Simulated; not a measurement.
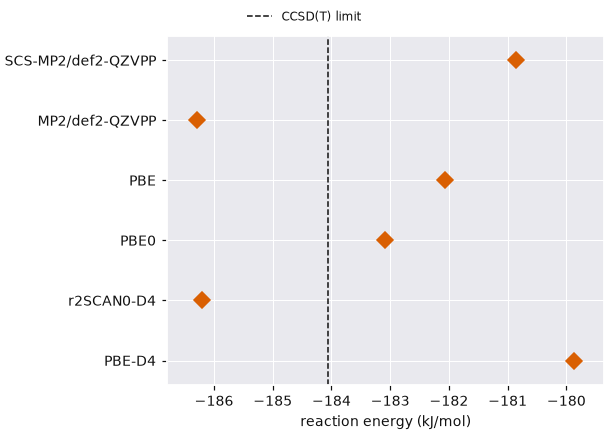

Electronic reaction energy of CH₃FSeZn ([F][Zn][CH2][SeH]) + InH₃ ([InH3]) → InH₃Se ([SeH][InH2]) + CH₃FZn ([CH3][Zn][F]) (SMILES in brackets) at several levels (functionals in def2-TZVPP unless a basis is named), isolated molecules at PBE0-D4 triple-zeta geometries, minima by their frequencies, no zero-point or thermal terms. The line is frozen-core CCSD(T) at the basis limit (MP2 extrapolated from triple and quadruple zeta, plus CCSD(T) less MP2 in a smaller set). Choice of cores on heavy atoms: Zn/Cu 3s3p. No dispersion term is added to PBE and PBE0. The distance of SCS-MP2/def2-QZVPP and MP2/def2-QZVPP to the limit includes basis error. Core potentials past Kr. The limit lies 8.0 kJ/mol from CCSD(T)/def2-TZVPP, so the line itself is uncertain by a part of that.

Question: Which level comes closest to the line (CCSD(T) limit), and which misses most?

Answer: Closest PBE0 (−183.1 kJ/mol), against −184.1 kJ/mol; farthest PBE-D4 (−179.9 kJ/mol).

Question: What range do the values span, the line included?

Answer: From −186.3 kJ/mol (MP2/def2-QZVPP) to −179.9 kJ/mol (PBE-D4).

Known limits of this run: no scalar relativity up to krypton; outer-core shells are correlated without core-valence functions, which makes the correlated values less sure; spin-orbit coupling is left out, and with In it can shift these values; one conformer of each flexible molecule.
